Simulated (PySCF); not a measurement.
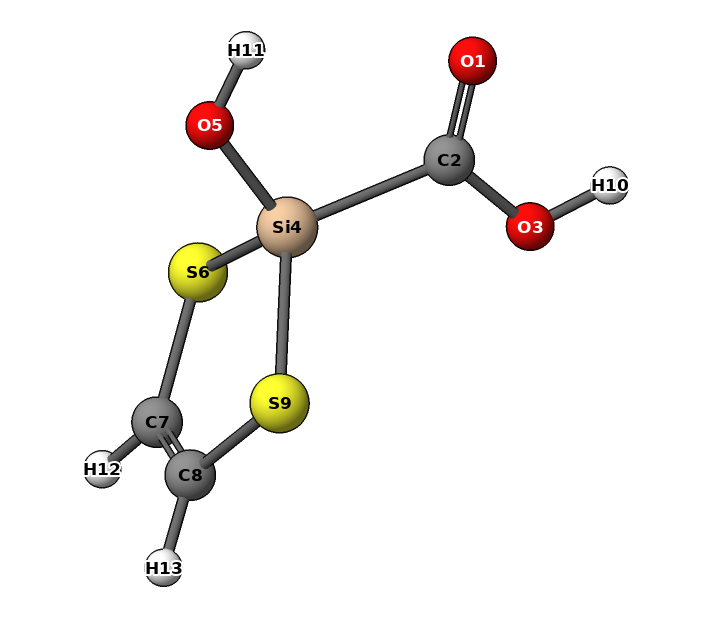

The questions are on isotropic NMR shieldings of the O atoms. The computed structure is the end point of a GFN2-xTB optimisation. No frequency run is at hand to confirm it as a minimum. Level of theory: GIAO PBE0/pcSseg-1 NMR shielding, non-relativistic, gas phase (PySCF 2.14.0).

Give the isotropic NMR shieldings of the O atoms atom by atom.

```tsv
atom	σ (ppm)
O1	−173.8
O3	104.0
O5	262.2
```

The geometry is semi-empirical. Around Si such bond lengths and angles can be off by a tenth of an ångström or more and by several degrees, and values that hang on the shape move with them.

Timing: the PBE0/pcSseg-1 NMR shielding run behind this (13 atoms in its input) took 73 s on one thread of Arm Neoverse N1, with a peak memory of 0.86 GiB. The host was shared, so the time is rough.
